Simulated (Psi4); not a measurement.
# Run report: SnCl2, polarizability calculation

System: SnCl2.
Method: wB97/def2-TZVPP, RKS (Psi4 1.11).

The geometry comes from this level: GFN2-xTB.

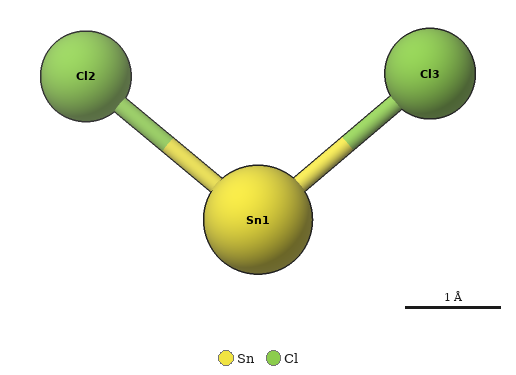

The input geometry (ball-and-stick view, seen on its broad side; atoms are numbered from 1 in the order of the input). Sticks mark near contacts. Bond lengths as drawn: Cl–Sn 2.38 Å.

Input file (input.dat)
```
memory 1.6 GB

molecule geom {
  Sn     0.004910    -0.007160    -1.023740
  Cl     1.812600    -0.019020     0.521020
  Cl    -1.817510     0.026180     0.502720
}

set globals {
  basis       def2-TZVPP
  reference   rks
  basis_guess STO-3G
}

properties("wb97", properties=['dipole_polarizabilities'])
print_variables()
```

Hardware: 1 thread of AMD EPYC (Zen 3), 16 GiB of memory available, shared host.

Launched with:
```bash
psi4 -i input.dat -o output.dat -n 1
```

The program's output
```
Psi4 1.11 release

  //>>>>>>>>>>>>>>>>>>>>>>>>>>>>>>>>>>>//
  //      Guess SCF, STO-3G Basis      //
  //<<<<<<<<<<<<<<<<<<<<<<<<<<<<<<<<<<<//

   => Loading Basis Set <=

    Name: STO-3G
    Role: ORBITAL
    Keyword: BASIS

         ---------------------------------------------------------
                           SCF Castup computation
         ---------------------------------------------------------
                                   SCF
                              RKS Reference
                        1 Threads,   1525 MiB Core
         ---------------------------------------------------------

  ==> Geometry <==

    Molecular point group: cs
    Full point group: Cs

    Geometry (in Angstrom), charge = 0, multiplicity = 1:

       Center              X                  Y                   Z               Mass
    ------------   -----------------  -----------------  -----------------  -----------------
         SN          -0.002762481433    -0.565737851974     0.000000000000   119.902201630000
         CL          -1.810459656759     0.979059278920     0.000000000000    34.968852682000
         CL           1.819931732059     0.960758839049     0.000000000000    34.968852682000

  Running in cs symmetry.

  Rotational constants: A =      0.16183  B =      0.07315  C =      0.05038 [cm^-1]
  Rotational constants: A =   4851.46719  B =   2193.04665  C =   1510.32337 [MHz]
  Nuclear repulsion =  420.480071413025939

  Charge       = 0
  Multiplicity = 1
  Electrons    = 84
  Nalpha       = 42
  Nbeta        = 42

  ==> Algorithm <==

  SCF Algorithm Type is DF.
  DIIS enabled.
  MOM disabled.
  Fractional occupation disabled.
  Guess Type is SAD.
  Energy threshold   = 1.00e-06
  Density threshold  = 1.00e-06
  Integral threshold = 1.00e-12

  ==> Primary Basis <==

  Basis Set: STO-3G
    Blend: STO-3G
    Number of shells: 21
    Number of basis functions: 45
    Number of Cartesian functions: 47
    Spherical Harmonics?: true
    Max angular momentum: 2

  ==> DFT Potential <==

   => LibXC <=

    Version 7.1.2

   => Composite Functional: WB97 <=

    wB97 GGA Exchange-Correlation Functional

    Deriv               =              1
    GGA                 =           TRUE
    Meta                =          FALSE

    Exchange Hybrid     =          FALSE
    MP2 Hybrid          =          FALSE

   => Exchange-Correlation Functionals <=

    1.0000   wB97 range-separated functional

   => Exact (HF) Exchange <=

    1.0000            HF,LR [omega = 0.4000]

   => LibXC Density Thresholds  <==

    XC_HYB_GGA_XC_WB97:  1.00E-14

   => Molecular Quadrature <=

    Radial Scheme          =       TREUTLER
    Pruning Scheme         =           NONE
    Nuclear Scheme         =       TREUTLER

    Blocking Scheme        =         OCTREE
    BS radius alpha        =              1
    Pruning alpha          =              1
    Radial Points          =             75
    Spherical Points       =            302
    Total Points           =          59227
    Total Blocks           =            508
    Max Points             =            256
    Max Functions          =             39
    Weights Tolerance      =       1.00E-15

   => Loading Basis Set <=

    Name: (STO-3G AUX)
    Role: JKFIT
    Keyword: DF_BASIS_SCF

  ==> Integral Setup <==

  DFHelper Memory: AOs need 0.020 GiB; user supplied 1.074 GiB.
  SCF_SUBTYPE=INCORE selected. In-core MEM_DF algorithm will be used.
  Using in-core AOs.

  ==> MemDFJK: Density-Fitted J/K Matrices <==

    J tasked:                   Yes
    K tasked:                    No
    wK tasked:                  Yes
    Omega:                4.000E-01
    Memory [MiB]:              1099
    Algorithm:                 Core
    Schwarz Cutoff:           1E-12
    Mask sparsity (%):      16.2963
    Fitting Condition:        1E-10

   => Auxiliary Basis Set <=

  Basis Set: (STO-3G AUX)
    Blend: DEF2-UNIVERSAL-JKFIT
    Number of shells: 122
    Number of basis functions: 474
    Number of Cartesian functions: 619
    Spherical Harmonics?: true
    Max angular momentum: 5

  Cached 100.0% of DFT collocation blocks in 0.044 [GiB].

  Minimum eigenvalue in the overlap matrix is 3.3708622417E-01.
  Reciprocal condition number of the overlap matrix is 1.9276010634E-01.
    Using symmetric orthogonalization.

  ==> Pre-Iterations <==

  SCF Guess: Superposition of Atomic Densities via on-the-fly atomic UHF (no occupation information).

   -------------------------
    Irrep   Nso     Nmo
   -------------------------
     A'        33      33
     A"        12      12
   -------------------------
    Total      45      45
   -------------------------

  ==> Iterations <==

                           Total Energy        Delta E     RMS |[F,P]|

   @DF-RKS iter SAD: -7001.63234549322351   -7.00163e+03   0.00000e+00
   @DF-RKS iter   1: -7004.03103838696734   -2.39869e+00   1.02095e-02 ADIIS/DIIS
   @DF-RKS iter   2: -7004.13039053452212   -9.93521e-02   1.49749e-03 ADIIS/DIIS
   @DF-RKS iter   3: -7004.13453358990955   -4.14306e-03   2.63753e-04 ADIIS/DIIS
   @DF-RKS iter   4: -7004.13469433157388   -1.60742e-04   7.71547e-05 DIIS
   @DF-RKS iter   5: -7004.13471475344795   -2.04219e-05   1.18100e-05 DIIS
   @DF-RKS iter   6: -7004.13471531645519   -5.63007e-07   2.52291e-06 DIIS
   @DF-RKS iter   7: -7004.13471534481050   -2.83553e-08   3.62400e-07 DIIS
  Energy and wave function converged.

  ==> Post-Iterations <==

   Electrons on quadrature grid:
      Ntotal   =   83.9999810853 ; deviation = -1.891e-05

    Orbital Energies [Eh]
    ---------------------

    Doubly Occupied:

       1Ap  -1086.322756     2Ap  -161.319460     3Ap  -156.617036
       4Ap  -156.615297     1App -156.613755     5Ap   -99.775568
       6Ap   -99.775469     7Ap   -29.426993     2App  -25.779099
       8Ap   -25.777347     9Ap   -25.775485    10Ap   -15.902910
       3App  -15.902462     4App  -15.901086    11Ap   -15.900869
      12Ap   -15.899900    13Ap    -9.116974    14Ap    -9.116597
      15Ap    -6.952373    16Ap    -6.951972     5App   -6.941591
       6App   -6.941467    17Ap    -6.939928    18Ap    -6.939778
      19Ap    -4.356912     7App   -3.150617    20Ap    -3.143960
      21Ap    -3.137141    22Ap    -0.874357    23Ap    -0.858762
      24Ap    -0.576602     8App   -0.574956     9App   -0.570059
      25Ap    -0.569964    26Ap    -0.565607    27Ap    -0.497370
      28Ap    -0.399501    10App   -0.370120    29Ap    -0.368114
      11App   -0.347819    30Ap    -0.342820    31Ap    -0.277919

    Virtual:

      12App    0.055504    32Ap     0.198382    33Ap     0.209301

    Final Occupation by Irrep:
             Ap   App
    DOCC [    31,   11 ]
    NA   [    31,   11 ]
    NB   [    31,   11 ]

  @DF-RKS Final Energy: -7004.13471534481050

   => Energetics <=

    Nuclear Repulsion Energy =            420.4800714130259394
    One-Electron Energy =              -10345.6450041039497592
    Two-Electron Energy =                3121.4912136931307032
    DFT Exchange-Correlation Energy =    -200.4609963470164757
    Empirical Dispersion Energy =           0.0000000000000000
    VV10 Nonlocal Energy =                  0.0000000000000000
    Total Energy =                      -7004.1347153448105018

Computation Completed

  //>>>>>>>>>>>>>>>>>>>>>>>>>>>>>>>>>>>//
  //                WB97               //
  //<<<<<<<<<<<<<<<<<<<<<<<<<<<<<<<<<<<//

   => Loading Basis Set <=

    Name: DEF2-TZVPP
    Role: ORBITAL
    Keyword: BASIS

    !!!  WARNING: ECP capability is in beta. Please check occupations closely.  !!!

         ---------------------------------------------------------
                                   SCF
                              RKS Reference
                        1 Threads,   1525 MiB Core
         ---------------------------------------------------------

  ==> Geometry <==

    Molecular point group: cs
    Full point group: Cs

    Geometry (in Angstrom), charge = 0, multiplicity = 1:

       Center              X                  Y                   Z               Mass
    ------------   -----------------  -----------------  -----------------  -----------------
         SN          -0.002762481433    -0.565737851974     0.000000000000   119.902201630000
         CL          -1.810459656759     0.979059278920     0.000000000000    34.968852682000
         CL           1.819931732059     0.960758839049     0.000000000000    34.968852682000

  Running in cs symmetry.

  Rotational constants: A =      0.16183  B =      0.07315  C =      0.05038 [cm^-1]
  Rotational constants: A =   4851.46719  B =   2193.04665  C =   1510.32337 [MHz]
  Nuclear repulsion =  208.601236606419718

  Charge       = 0
  Multiplicity = 1
  Electrons    = 56
  Nalpha       = 28
  Nbeta        = 28

  ==> Algorithm <==

  SCF Algorithm Type is DF.
  DIIS enabled.
  MOM disabled.
  Fractional occupation disabled.
  Guess Type is SAD.
  Energy threshold   = 1.00e-06
  Density threshold  = 1.00e-06
  Integral threshold = 1.00e-12

  ==> Primary Basis <==

  Basis Set: DEF2-TZVPP
    Blend: DEF2-TZVPP
    Number of shells: 44
    Number of basis functions: 134
    Number of Cartesian functions: 155
    Spherical Harmonics?: true
    Max angular momentum: 3

  Core potential: DEF2-TZVPP
    Number of shells: 4
    Number of ECP primitives: 18
    Number of ECP core electrons: 28
    Max angular momentum: 3

  ==> DFT Potential <==

   => LibXC <=

    Version 7.1.2

   => Composite Functional: WB97 <=

    wB97 GGA Exchange-Correlation Functional

    Deriv               =              1
    GGA                 =           TRUE
    Meta                =          FALSE

    Exchange Hybrid     =          FALSE
    MP2 Hybrid          =          FALSE

   => Exchange-Correlation Functionals <=

    1.0000   wB97 range-separated functional

   => Exact (HF) Exchange <=

    1.0000            HF,LR [omega = 0.4000]

   => LibXC Density Thresholds  <==

    XC_HYB_GGA_XC_WB97:  1.00E-14

   => Molecular Quadrature <=

    Radial Scheme          =       TREUTLER
    Pruning Scheme         =           NONE
    Nuclear Scheme         =       TREUTLER

    Blocking Scheme        =         OCTREE
    BS radius alpha        =              1
    Pruning alpha          =              1
    Radial Points          =             75
    Spherical Points       =            302
    Total Points           =          64640
    Total Blocks           =            569
    Max Points             =            256
    Max Functions          =            120
    Weights Tolerance      =       1.00E-15

   => Loading Basis Set <=

    Name: (DEF2-TZVPP AUX)
    Role: JKFIT
    Keyword: DF_BASIS_SCF

  Computing basis projection from STO-3G to DEF2-TZVPP

psi4.driver.p4util.exceptions.ValidationError: Projecting from basis (STO-3G) with (0) ECP electrons to basis (DEF2-TZVPP) with (28) ECP electrons will be a disaster. Select a compatible cast-up basis with `set guess_basis YOUR_BASIS_HERE`.

Printing out the relevant lines from the Psithon --> Python processed input file:
    ""","geom")
    core.IO.set_default_namespace("geom")
    core.set_global_option("BASIS", "def2-TZVPP")
    core.set_global_option("REFERENCE", "rks")
    core.set_global_option("BASIS_GUESS", "STO-3G")
--> properties("wb97", properties=['dipole_polarizabilities'])
    print_variables()

!----------------------------------------------------------------------------------!
!                                                                                  !
!  Projecting from basis (STO-3G) with (0) ECP electrons to basis (DEF2-TZVPP)     !
!     with (28) ECP electrons will be a disaster. Select a compatible cast-up      !
!     basis with `set guess_basis YOUR_BASIS_HERE`.                                !
!                                                                                  !
!----------------------------------------------------------------------------------!

    Psi4 run time: 0:00:01.88
```

What the run reported

```tsv
quantity	value
outcome	refused by the program
```

What went wrong

Settings chosen away from the usual ones: basis_guess set to STO-3G. The program refused the input: “Projecting from basis (STO-3G) with (0) ECP electrons to basis (DEF2-TZVPP) with (28) ECP electrons will be a disaster. Select a compatible cast-up basis with `set guess_basis YOUR_BASIS_HERE`.”

Cost: the Psi4 run behind this (3 atoms in its input) lasted 2.9 s of wall time on one thread of AMD EPYC 7R43 (Zen 3). The machine was shared, so the time is rough.
